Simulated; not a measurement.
SiH4F: molecular dynamics (part 1 of 4)

- system: SiH4F, multiplicity 2
- method: UKS PBE-D4/def2-SVP

It belongs to a series of runs on one base structure; here: dynamics from the highest image of the converged band. Figures and captions count atoms from 1; the log counts them from 0 in places.

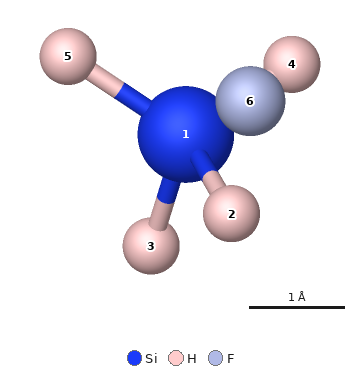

**Figure 1.** The input geometry (ball-and-stick view, seen at an oblique angle; atoms are numbered from 1 in the order of the input).

Key numbers:

```tsv
quantity	value
outcome	finished
mean temperature over the second half	1237 K
trajectory	200 steps, 100 fs
ensemble	nve
temperature in the input	300.0 K
time step	0.5 fs
potential energy (last step)	−10645.8434 eV
mean-field energy (last step)	−10645.7882 eV
⟨S²⟩ (last step)	0.750
largest force (length of the vector) (last step)	3.762 eV/Å
hardware	1 thread of Intel Xeon (Granite Rapids), 32 GiB of memory available, shared host
wall time	3.1 min
peak memory	0.12 GiB
```

Notes:

So short a trajectory is not equilibrated.

Input:
```yaml
crystal:
  periodic: [false, false, false]
  atoms:
    - { symbol: Si, position_ang: [-0.017453, -0.001623, 0.198456] }
    - { symbol: H, position_ang: [0.822328, 0.009535, 1.686773] }
    - { symbol: H, position_ang: [1.153182, -0.003549, -0.776105] }
    - { symbol: H, position_ang: [-0.801098, 1.247361, -0.059853] }
    - { symbol: H, position_ang: [-0.794919, -1.256749, -0.048487] }
    - { symbol: F, position_ang: [-0.360641, 0.005027, 2.180615] }
magnetization:
  spin_polarized: true
  initial_magnetization: 1
basis:
  gaussian: { orbitals: def2-SVP }
hamiltonian:
  xc: pbe
  dispersion: d4
md:
  timestep: 0.5
  n_steps: 200
  ensemble: nve
  temperature: 300.0
  initial_velocities: maxwell_boltzmann
  seed: 6133
```

Launch command:
```bash
dft run input.yaml --threads 1 --pin off --max-ram 2048MiB --backend cpu --events-out ev --progress --plain --runs-dir out
```

The program's output:
```
Engine: dft, x86_64-unknown-linux-gnu
Functional definition: PBE
  parameter kappa = 0.804
  parameter beta = 0.06672455060314922
  exchange = pbe_x(kappa = kappa, mu = beta*pi^2/3)
  correlation = pbe_c(beta = beta)
576 factors; their error is unknown
mean field evaluation 1: about -10644.2428 eV, gradient 1.7e1 eV
mean field evaluation 2: about -10641.3092 eV, gradient 3.5e1 eV
mean field evaluation 4: about -10645.3792 eV, gradient 1.1e0 eV
mean field evaluation 8: about -10645.3435 eV, gradient 6.9e-2 eV
mean field -10645.34347660 eV, -391.2091570922 hartree, gradient 4.7e-5 eV, S^2 0.751564; 0 other end points of the search recorded, 0 dependent functions left out
the calculation of the forces begins
reference -10645.34350464 eV, -391.2091581224 hartree; 14, 13 occupied and 38, 39 virtual orbitals, 576 factors
md step     0: t =     0.00 fs  T =   300.0 K  F+E_penalty+E_count = -10645.40100578 eV  E_kin = 0.155112 eV  conserved = -10645.24589378 eV  (24 SCF iters)
these checks for a lower state are left out or cut short: starts, cluster_reference, orbital_swaps, neighbouring_geometries, increment
576 factors; their error is unknown
mean field evaluation 16: about -10645.3841 eV, gradient 5.7e-1 eV
mean field -10645.34287977 eV, -391.2091351590 hartree, gradient 7.4e-6 eV, S^2 0.751613; 0 other end points of the search recorded, 0 dependent functions left out
the calculation of the forces begins
reference -10645.34290781 eV, -391.2091361895 hartree; 14, 13 occupied and 38, 39 virtual orbitals, 576 factors
md step     1: t =     0.50 fs  T =   298.8 K  F+E_penalty+E_count = -10645.40037272 eV  E_kin = 0.154484 eV  conserved = -10645.24588866 eV  (28 SCF iters)
[... from here on the SCF iterations and repeated set-up lines of each step are left out, up to the last step ...]
md step     2: t =     1.00 fs  T =   294.2 K  F+E_penalty+E_count = -10645.39799667 eV  E_kin = 0.152123 eV  conserved = -10645.24587367 eV  (28 SCF iters)
md step     3: t =     1.50 fs  T =   286.8 K  F+E_penalty+E_count = -10645.39412867 eV  E_kin = 0.148278 eV  conserved = -10645.24585079 eV  (28 SCF iters)
md step     4: t =     2.00 fs  T =   277.2 K  F+E_penalty+E_count = -10645.38914243 eV  E_kin = 0.143318 eV  conserved = -10645.24582403 eV  (28 SCF iters)
md step     5: t =     2.50 fs  T =   266.3 K  F+E_penalty+E_count = -10645.38347611 eV  E_kin = 0.137679 eV  conserved = -10645.24579699 eV  (28 SCF iters)
md step     6: t =     3.00 fs  T =   254.9 K  F+E_penalty+E_count = -10645.37757528 eV  E_kin = 0.131803 eV  conserved = -10645.24577262 eV  (29 SCF iters)
md step     7: t =     3.50 fs  T =   243.9 K  F+E_penalty+E_count = -10645.37184266 eV  E_kin = 0.126089 eV  conserved = -10645.24575363 eV  (29 SCF iters)
md step     8: t =     4.00 fs  T =   233.7 K  F+E_penalty+E_count = -10645.36659764 eV  E_kin = 0.120856 eV  conserved = -10645.24574118 eV  (29 SCF iters)
md step     9: t =     4.50 fs  T =   225.0 K  F+E_penalty+E_count = -10645.36205250 eV  E_kin = 0.116316 eV  conserved = -10645.24573627 eV  (29 SCF iters)
md step    10: t =     5.00 fs  T =   217.7 K  F+E_penalty+E_count = -10645.35830122 eV  E_kin = 0.112563 eV  conserved = -10645.24573856 eV  (29 SCF iters)
md step    11: t =     5.50 fs  T =   211.9 K  F+E_penalty+E_count = -10645.35532453 eV  E_kin = 0.109578 eV  conserved = -10645.24574646 eV  (29 SCF iters)
md step    12: t =     6.00 fs  T =   207.4 K  F+E_penalty+E_count = -10645.35301025 eV  E_kin = 0.107252 eV  conserved = -10645.24575823 eV  (29 SCF iters)
md step    13: t =     6.50 fs  T =   203.9 K  F+E_penalty+E_count = -10645.35118445 eV  E_kin = 0.105413 eV  conserved = -10645.24577116 eV  (29 SCF iters)
md step    14: t =     7.00 fs  T =   200.9 K  F+E_penalty+E_count = -10645.34965451 eV  E_kin = 0.103872 eV  conserved = -10645.24578225 eV  (29 SCF iters)
md step    15: t =     7.50 fs  T =   198.2 K  F+E_penalty+E_count = -10645.34825723 eV  E_kin = 0.102469 eV  conserved = -10645.24578792 eV  (28 SCF iters)
md step    16: t =     8.00 fs  T =   195.6 K  F+E_penalty+E_count = -10645.34690960 eV  E_kin = 0.101123 eV  conserved = -10645.24578651 eV  (26 SCF iters)
md step    17: t =     8.50 fs  T =   193.2 K  F+E_penalty+E_count = -10645.34564673 eV  E_kin = 0.099871 eV  conserved = -10645.24577611 eV  (28 SCF iters)
md step    18: t =     9.00 fs  T =   191.3 K  F+E_penalty+E_count = -10645.34464639 eV  E_kin = 0.098890 eV  conserved = -10645.24575651 eV  (28 SCF iters)
md step    19: t =     9.50 fs  T =   190.5 K  F+E_penalty+E_count = -10645.34422724 eV  E_kin = 0.098497 eV  conserved = -10645.24572984 eV  (29 SCF iters)
md step    20: t =    10.00 fs  T =   191.7 K  F+E_penalty+E_count = -10645.34481589 eV  E_kin = 0.099116 eV  conserved = -10645.24569983 eV  (29 SCF iters)
md step    21: t =    10.50 fs  T =   195.8 K  F+E_penalty+E_count = -10645.34688683 eV  E_kin = 0.101215 eV  conserved = -10645.24567148 eV  (29 SCF iters)
md step    22: t =    11.00 fs  T =   203.5 K  F+E_penalty+E_count = -10645.35088316 eV  E_kin = 0.105233 eV  conserved = -10645.24565003 eV  (30 SCF iters)
md step    23: t =    11.50 fs  T =   215.6 K  F+E_penalty+E_count = -10645.35713502 eV  E_kin = 0.111495 eV  conserved = -10645.24563999 eV  (30 SCF iters)
md step    24: t =    12.00 fs  T =   232.4 K  F+E_penalty+E_count = -10645.36579365 eV  E_kin = 0.120150 eV  conserved = -10645.24564316 eV  (30 SCF iters)
md step    25: t =    12.50 fs  T =   253.6 K  F+E_penalty+E_count = -10645.37680065 eV  E_kin = 0.131142 eV  conserved = -10645.24565905 eV  (30 SCF iters)
md step    26: t =    13.00 fs  T =   278.9 K  F+E_penalty+E_count = -10645.38989795 eV  E_kin = 0.144213 eV  conserved = -10645.24568447 eV  (31 SCF iters)
md step    27: t =    13.50 fs  T =   307.4 K  F+E_penalty+E_count = -10645.40467787 eV  E_kin = 0.158963 eV  conserved = -10645.24571438 eV  (31 SCF iters)
md step    28: t =    14.00 fs  T =   338.3 K  F+E_penalty+E_count = -10645.42066046 eV  E_kin = 0.174917 eV  conserved = -10645.24574349 eV  (30 SCF iters)
md step    29: t =    14.50 fs  T =   370.6 K  F+E_penalty+E_count = -10645.43737838 eV  E_kin = 0.191611 eV  conserved = -10645.24576694 eV  (30 SCF iters)
md step    30: t =    15.00 fs  T =   403.6 K  F+E_penalty+E_count = -10645.45445234 eV  E_kin = 0.208671 eV  conserved = -10645.24578160 eV  (30 SCF iters)
md step    31: t =    15.50 fs  T =   436.8 K  F+E_penalty+E_count = -10645.47164190 eV  E_kin = 0.225856 eV  conserved = -10645.24578598 eV  (30 SCF iters)
md step    32: t =    16.00 fs  T =   470.2 K  F+E_penalty+E_count = -10645.48886826 eV  E_kin = 0.243087 eV  conserved = -10645.24578158 eV  (29 SCF iters)
md step    33: t =    16.50 fs  T =   503.7 K  F+E_penalty+E_count = -10645.50620356 eV  E_kin = 0.260434 eV  conserved = -10645.24576914 eV  (28 SCF iters)
md step    34: t =    17.00 fs  T =   537.9 K  F+E_penalty+E_count = -10645.52384498 eV  E_kin = 0.278093 eV  conserved = -10645.24575211 eV  (27 SCF iters)
md step    35: t =    17.50 fs  T =   573.1 K  F+E_penalty+E_count = -10645.54206836 eV  E_kin = 0.296335 eV  conserved = -10645.24573354 eV  (28 SCF iters, 3 dispersion substeps)
md step    36: t =    18.00 fs  T =   610.1 K  F+E_penalty+E_count = -10645.56117951 eV  E_kin = 0.315463 eV  conserved = -10645.24571610 eV  (28 SCF iters, 3 dispersion substeps)
md step    37: t =    18.50 fs  T =   649.4 K  F+E_penalty+E_count = -10645.58146783 eV  E_kin = 0.335765 eV  conserved = -10645.24570252 eV  (30 SCF iters, 3 dispersion substeps)
md step    38: t =    19.00 fs  T =   691.4 K  F+E_penalty+E_count = -10645.60316534 eV  E_kin = 0.357471 eV  conserved = -10645.24569475 eV  (29 SCF iters, 3 dispersion substeps)
md step    39: t =    19.50 fs  T =   736.3 K  F+E_penalty+E_count = -10645.62641619 eV  E_kin = 0.380722 eV  conserved = -10645.24569385 eV  (30 SCF iters, 3 dispersion substeps)
md step    40: t =    20.00 fs  T =   784.4 K  F+E_penalty+E_count = -10645.65125809 eV  E_kin = 0.405558 eV  conserved = -10645.24570029 eV  (30 SCF iters, 3 dispersion substeps)
md step    41: t =    20.50 fs  T =   835.3 K  F+E_penalty+E_count = -10645.67761517 eV  E_kin = 0.431901 eV  conserved = -10645.24571389 eV  (29 SCF iters, 3 dispersion substeps)
md step    42: t =    21.00 fs  T =   888.8 K  F+E_penalty+E_count = -10645.70530235 eV  E_kin = 0.459569 eV  conserved = -10645.24573382 eV  (29 SCF iters, 3 dispersion substeps)
md step    43: t =    21.50 fs  T =   944.4 K  F+E_penalty+E_count = -10645.73404069 eV  E_kin = 0.488282 eV  conserved = -10645.24575880 eV  (29 SCF iters, 3 dispersion substeps)
md step    44: t =    22.00 fs  T =  1001.3 K  F+E_penalty+E_count = -10645.76348075 eV  E_kin = 0.517694 eV  conserved = -10645.24578683 eV  (29 SCF iters, 3 dispersion substeps)
md step    45: t =    22.50 fs  T =  1058.8 K  F+E_penalty+E_count = -10645.79323318 eV  E_kin = 0.547417 eV  conserved = -10645.24581621 eV  (29 SCF iters, 3 dispersion substeps)
md step    46: t =    23.00 fs  T =  1116.1 K  F+E_penalty+E_count = -10645.82289878 eV  E_kin = 0.577054 eV  conserved = -10645.24584494 eV  (29 SCF iters, 3 dispersion substeps)
md step    47: t =    23.50 fs  T =  1172.5 K  F+E_penalty+E_count = -10645.85209759 eV  E_kin = 0.606224 eV  conserved = -10645.24587368 eV  (29 SCF iters, 3 dispersion substeps)
md step    48: t =    24.00 fs  T =  1227.3 K  F+E_penalty+E_count = -10645.88047882 eV  E_kin = 0.634578 eV  conserved = -10645.24590126 eV  (29 SCF iters, 3 dispersion substeps)
md step    49: t =    24.50 fs  T =  1280.0 K  F+E_penalty+E_count = -10645.90772273 eV  E_kin = 0.661793 eV  conserved = -10645.24592997 eV  (30 SCF iters, 3 dispersion substeps)
md step    50: t =    25.00 fs  T =  1329.8 K  F+E_penalty+E_count = -10645.93351292 eV  E_kin = 0.687550 eV  conserved = -10645.24596279 eV  (29 SCF iters, 3 dispersion substeps)
md step    51: t =    25.50 fs  T =  1376.1 K  F+E_penalty+E_count = -10645.95749117 eV  E_kin = 0.711488 eV  conserved = -10645.24600302 eV  (29 SCF iters, 3 dispersion substeps)
md step    52: t =    26.00 fs  T =  1418.0 K  F+E_penalty+E_count = -10645.97920139 eV  E_kin = 0.733146 eV  conserved = -10645.24605532 eV  (29 SCF iters, 3 dispersion substeps)
md step    53: t =    26.50 fs  T =  1454.3 K  F+E_penalty+E_count = -10645.99803025 eV  E_kin = 0.751909 eV  conserved = -10645.24612152 eV  (27 SCF iters, 3 dispersion substeps)
md step    54: t =    27.00 fs  T =  1483.4 K  F+E_penalty+E_count = -10646.01317167 eV  E_kin = 0.766970 eV  conserved = -10645.24620153 eV  (29 SCF iters, 3 dispersion substeps)
md step    55: t =    27.50 fs  T =  1503.4 K  F+E_penalty+E_count = -10646.02362469 eV  E_kin = 0.777332 eV  conserved = -10645.24629271 eV  (29 SCF iters, 3 dispersion substeps)
md step    56: t =    28.00 fs  T =  1512.2 K  F+E_penalty+E_count = -10646.02823578 eV  E_kin = 0.781847 eV  conserved = -10645.24638889 eV  (28 SCF iters, 3 dispersion substeps)
md step    57: t =    28.50 fs  T =  1507.2 K  F+E_penalty+E_count = -10646.02578877 eV  E_kin = 0.779307 eV  conserved = -10645.24648166 eV  (28 SCF iters, 3 dispersion substeps)
md step    58: t =    29.00 fs  T =  1486.5 K  F+E_penalty+E_count = -10646.01513114 eV  E_kin = 0.768569 eV  conserved = -10645.24656184 eV  (28 SCF iters, 3 dispersion substeps)
md step    59: t =    29.50 fs  T =  1448.0 K  F+E_penalty+E_count = -10645.99531733 eV  E_kin = 0.748698 eV  conserved = -10645.24661888 eV  (28 SCF iters, 3 dispersion substeps)
md step    60: t =    30.00 fs  T =  1390.8 K  F+E_penalty+E_count = -10645.96575645 eV  E_kin = 0.719112 eV  conserved = -10645.24664486 eV  (28 SCF iters, 3 dispersion substeps)
md step    61: t =    30.50 fs  T =  1314.6 K  F+E_penalty+E_count = -10645.92633583 eV  E_kin = 0.679702 eV  conserved = -10645.24663368 eV  (28 SCF iters, 3 dispersion substeps)
md step    62: t =    31.00 fs  T =  1220.3 K  F+E_penalty+E_count = -10645.87751142 eV  E_kin = 0.630929 eV  conserved = -10645.24658223 eV  (28 SCF iters, 3 dispersion substeps)
md step    63: t =    31.50 fs  T =  1109.9 K  F+E_penalty+E_count = -10645.82035248 eV  E_kin = 0.573861 eV  conserved = -10645.24649112 eV  (28 SCF iters, 3 dispersion substeps)
md step    64: t =    32.00 fs  T =   986.7 K  F+E_penalty+E_count = -10645.75653497 eV  E_kin = 0.510173 eV  conserved = -10645.24636247 eV  (28 SCF iters, 3 dispersion substeps)
md step    65: t =    32.50 fs  T =   855.0 K  F+E_penalty+E_count = -10645.68829280 eV  E_kin = 0.442090 eV  conserved = -10645.24620260 eV  (28 SCF iters, 3 dispersion substeps)
md step    66: t =    33.00 fs  T =   720.1 K  F+E_penalty+E_count = -10645.61832062 eV  E_kin = 0.372301 eV  conserved = -10645.24602006 eV  (28 SCF iters, 3 dispersion substeps)
md step    67: t =    33.50 fs  T =   587.6 K  F+E_penalty+E_count = -10645.54963818 eV  E_kin = 0.303812 eV  conserved = -10645.24582575 eV  (28 SCF iters, 3 dispersion substeps)
md step    68: t =    34.00 fs  T =   463.8 K  F+E_penalty+E_count = -10645.48541805 eV  E_kin = 0.239786 eV  conserved = -10645.24563244 eV  (28 SCF iters, 3 dispersion substeps)
md step    69: t =    34.50 fs  T =   354.6 K  F+E_penalty+E_count = -10645.42878627 eV  E_kin = 0.183332 eV  conserved = -10645.24545380 eV  (28 SCF iters, 3 dispersion substeps)
md step    70: t =    35.00 fs  T =   265.6 K  F+E_penalty+E_count = -10645.38261049 eV  E_kin = 0.137307 eV  conserved = -10645.24530324 eV  (28 SCF iters, 3 dispersion substeps)
md step    71: t =    35.50 fs  T =   201.3 K  F+E_penalty+E_count = -10645.34929512 eV  E_kin = 0.104103 eV  conserved = -10645.24519222 eV  (28 SCF iters, 3 dispersion substeps)
md step    72: t =    36.00 fs  T =   165.3 K  F+E_penalty+E_count = -10645.33060762 eV  E_kin = 0.085479 eV  conserved = -10645.24512869 eV  (28 SCF iters, 3 dispersion substeps)
md step    73: t =    36.50 fs  T =   159.5 K  F+E_penalty+E_count = -10645.32755891 eV  E_kin = 0.082444 eV  conserved = -10645.24511541 eV  (26 SCF iters, 3 dispersion substeps)
md step    74: t =    37.00 fs  T =   184.1 K  F+E_penalty+E_count = -10645.34035922 eV  E_kin = 0.095208 eV  conserved = -10645.24515144 eV  (28 SCF iters, 3 dispersion substeps)
md step    75: t =    37.50 fs  T =   238.3 K  F+E_penalty+E_count = -10645.36844855 eV  E_kin = 0.123219 eV  conserved = -10645.24522960 eV  (28 SCF iters, 3 dispersion substeps)
md step    76: t =    38.00 fs  T =   319.6 K  F+E_penalty+E_count = -10645.41060388 eV  E_kin = 0.165264 eV  conserved = -10645.24533992 eV  (28 SCF iters, 3 dispersion substeps)
md step    77: t =    38.50 fs  T =   424.8 K  F+E_penalty+E_count = -10645.46509300 eV  E_kin = 0.219621 eV  conserved = -10645.24547158 eV  (28 SCF iters, 3 dispersion substeps)
md step    78: t =    39.00 fs  T =   549.7 K  F+E_penalty+E_count = -10645.52984288 eV  E_kin = 0.284228 eV  conserved = -10645.24561496 eV  (28 SCF iters, 3 dispersion substeps)
md step    79: t =    39.50 fs  T =   690.1 K  F+E_penalty+E_count = -10645.60258603 eV  E_kin = 0.356822 eV  conserved = -10645.24576396 eV  (28 SCF iters, 3 dispersion substeps)
md step    80: t =    40.00 fs  T =   841.4 K  F+E_penalty+E_count = -10645.68095355 eV  E_kin = 0.435037 eV  conserved = -10645.24591615 eV  (28 SCF iters, 3 dispersion substeps)
md step    81: t =    40.50 fs  T =   998.8 K  F+E_penalty+E_count = -10645.76250674 eV  E_kin = 0.516435 eV  conserved = -10645.24607218 eV  (29 SCF iters, 3 dispersion substeps)
md step    82: t =    41.00 fs  T =  1157.5 K  F+E_penalty+E_count = -10645.84472290 eV  E_kin = 0.598489 eV  conserved = -10645.24623375 eV  (28 SCF iters, 3 dispersion substeps)
md step    83: t =    41.50 fs  T =  1312.4 K  F+E_penalty+E_count = -10645.92497175 eV  E_kin = 0.678570 eV  conserved = -10645.24640154 eV  (29 SCF iters, 3 dispersion substeps)
md step    84: t =    42.00 fs  T =  1458.2 K  F+E_penalty+E_count = -10646.00051721 eV  E_kin = 0.753944 eV  conserved = -10645.24657286 eV  (28 SCF iters, 3 dispersion substeps)
md step    85: t =    42.50 fs  T =  1589.5 K  F+E_penalty+E_count = -10646.06856982 eV  E_kin = 0.821828 eV  conserved = -10645.24674205 eV  (28 SCF iters, 3 dispersion substeps)
md step    86: t =    43.00 fs  T =  1701.0 K  F+E_penalty+E_count = -10646.12639274 eV  E_kin = 0.879493 eV  conserved = -10645.24689987 eV  (29 SCF iters, 3 dispersion substeps)
md step    87: t =    43.50 fs  T =  1787.9 K  F+E_penalty+E_count = -10646.17145880 eV  E_kin = 0.924425 eV  conserved = -10645.24703423 eV  (29 SCF iters, 3 dispersion substeps)
md step    88: t =    44.00 fs  T =  1846.1 K  F+E_penalty+E_count = -10646.20164689 eV  E_kin = 0.954516 eV  conserved = -10645.24713077 eV  (29 SCF iters, 3 dispersion substeps)
md step    89: t =    44.50 fs  T =  1872.8 K  F+E_penalty+E_count = -10646.21546970 eV  E_kin = 0.968296 eV  conserved = -10645.24717414 eV  (29 SCF iters, 3 dispersion substeps)
md step    90: t =    45.00 fs  T =  1866.7 K  F+E_penalty+E_count = -10646.21232515 eV  E_kin = 0.965178 eV  conserved = -10645.24714701 eV  (29 SCF iters, 3 dispersion substeps)
md step    91: t =    45.50 fs  T =  1829.1 K  F+E_penalty+E_count = -10646.19275768 eV  E_kin = 0.945723 eV  conserved = -10645.24703459 eV  (29 SCF iters, 3 dispersion substeps)
md step    92: t =    46.00 fs  T =  1763.6 K  F+E_penalty+E_count = -10646.15866564 eV  E_kin = 0.911836 eV  conserved = -10645.24682971 eV  (26 SCF iters, 3 dispersion substeps)
md step    93: t =    46.50 fs  T =  1676.5 K  F+E_penalty+E_count = -10646.11336354 eV  E_kin = 0.866819 eV  conserved = -10645.24654503 eV  (28 SCF iters, 3 dispersion substeps)
md step    94: t =    47.00 fs  T =  1576.6 K  F+E_penalty+E_count = -10646.06136388 eV  E_kin = 0.815149 eV  conserved = -10645.24621453 eV  (28 SCF iters, 3 dispersion substeps)
md step    95: t =    47.50 fs  T =  1473.6 K  F+E_penalty+E_count = -10646.00781220 eV  E_kin = 0.761918 eV  conserved = -10645.24589447 eV  (28 SCF iters, 3 dispersion substeps)
md step    96: t =    48.00 fs  T =  1377.0 K  F+E_penalty+E_count = -10645.95760663 eV  E_kin = 0.711958 eV  conserved = -10645.24564880 eV  (28 SCF iters, 3 dispersion substeps)
md step    97: t =    48.50 fs  T =  1293.7 K  F+E_penalty+E_count = -10645.91442497 eV  E_kin = 0.668897 eV  conserved = -10645.24552813 eV  (29 SCF iters, 3 dispersion substeps)
md step    98: t =    49.00 fs  T =  1227.1 K  F+E_penalty+E_count = -10645.87998892 eV  E_kin = 0.634440 eV  conserved = -10645.24554915 eV  (29 SCF iters, 3 dispersion substeps)
md step    99: t =    49.50 fs  T =  1176.2 K  F+E_penalty+E_count = -10645.85384733 eV  E_kin = 0.608160 eV  conserved = -10645.24568739 eV  (28 SCF iters, 3 dispersion substeps)
md step   100: t =    50.00 fs  T =  1137.0 K  F+E_penalty+E_count = -10645.83375255 eV  E_kin = 0.587864 eV  conserved = -10645.24588903 eV  (28 SCF iters, 3 dispersion substeps)
```
